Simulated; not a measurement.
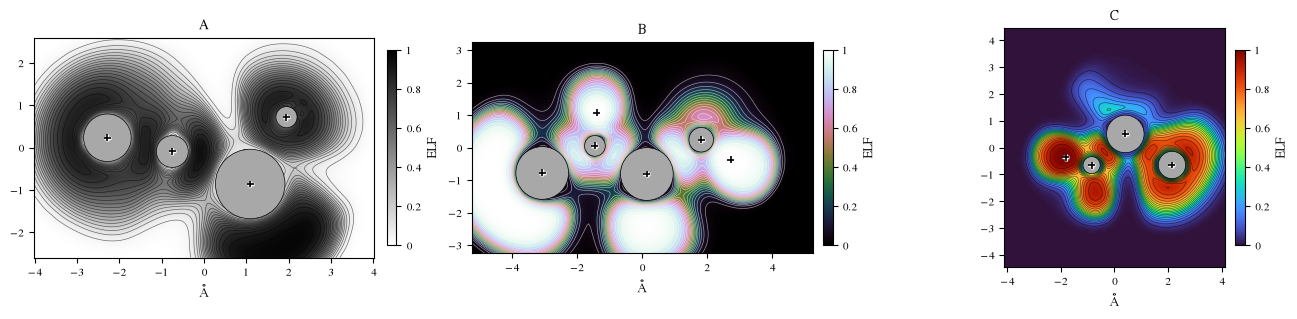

The electron localisation function of 3 systems, each on a plane through atoms (crosses mark nuclei in the plane; grey discs cover the cores).

These are results of an electronic-structure code, isolated molecule in a Gaussian basis; Kohn-Sham density functional theory, functional PBE0, not measurements.

System 1: CFGeS (SMILES [F][Ge]#[C][S]) (doublet), the molecular plane. Geometry: BLYP-D3(BJ)/def2-SVP.

```xyz
4

C    -0.1942    0.6833   -0.4623
F     0.1148   -2.0042    0.3212
Ge    0.7110   -0.9965   -1.0407
S    -0.7826    2.1200   -0.2465
```

System 2: CH₄Al₂N (SMILES [CH3][Al][NH][Al]) (doublet), the plane of atoms Al2, N4 and H8. Geometry: PBE0-D3(BJ)/pcseg-1.

```yaml
atoms:
  - { symbol: C, position_ang: [-2.4284, 0.0342, 1.0765] }
  - { symbol: Al, position_ang: [-2.1020, 0.6806, -0.7612] }
  - { symbol: Al, position_ang: [-0.7191, 2.8931, -2.6437] }
  - { symbol: N, position_ang: [-1.1046, 2.1767, -1.0134] }
  - { symbol: H, position_ang: [-1.4694, -0.1729, 1.5748] }
  - { symbol: H, position_ang: [-3.0360, -0.8777, 1.1170] }
  - { symbol: H, position_ang: [-2.9431, 0.8127, 1.6595] }
  - { symbol: H, position_ang: [-0.7563, 2.6138, -0.1539] }
```

System 3: ClH₅N₂Si (SMILES N[SiH](N)Cl), the plane of atoms Si4, N3 and H8. Geometry: PBE0-D3(BJ)/def2-SVP.

```xyz
9

Cl   -3.2105    2.9528    1.3797
N    -2.2575   -0.1394    1.3151
N    -0.5657    1.8746    0.4750
Si   -1.7628    1.4665    1.6287
H    -2.7582   -0.6669    2.0208
H    -2.5301   -0.4117    0.3770
H    -1.4287    1.5098    3.0789
H     0.2536    1.2915    0.3522
H    -0.3991    2.8402    0.2208
```

> Which map belongs to which system?

Panel A is system 1, CFGeS: the plane holds C, F, Ge and S. C–S (1.57 Å): the ELF peaks at about 0.85 between the atoms; a covalent bond. Panel B is system 2, CH₄Al₂N: the plane holds C, Al, N and H. Al–N (1.82 Å): the ELF peaks at about 0.90 in the valence shell of N, 0.7 Å from its nucleus, and is about 0.60 at the midpoint. Panel C is system 3, ClH₅N₂Si: the plane holds Cl, N, Si and H. Si–N (1.71 Å): the ELF peaks at about 0.90 between the atoms, as expected for a polar covalent bond.

Run times: 3 timed runs behind this (inputs of 4 to 9 atoms) took 11 to 16 s of wall time each, on 1 to 2 threads of Arm Neoverse V1 or Arm Neoverse V2. Launch command of the longest: `dft run input.yaml --threads 1 --pin off --max-ram 2610MiB --events-out events.jsonl --progress --plain --runs-dir runs`. The hosts were shared, so the times are rough. The program was a development build.
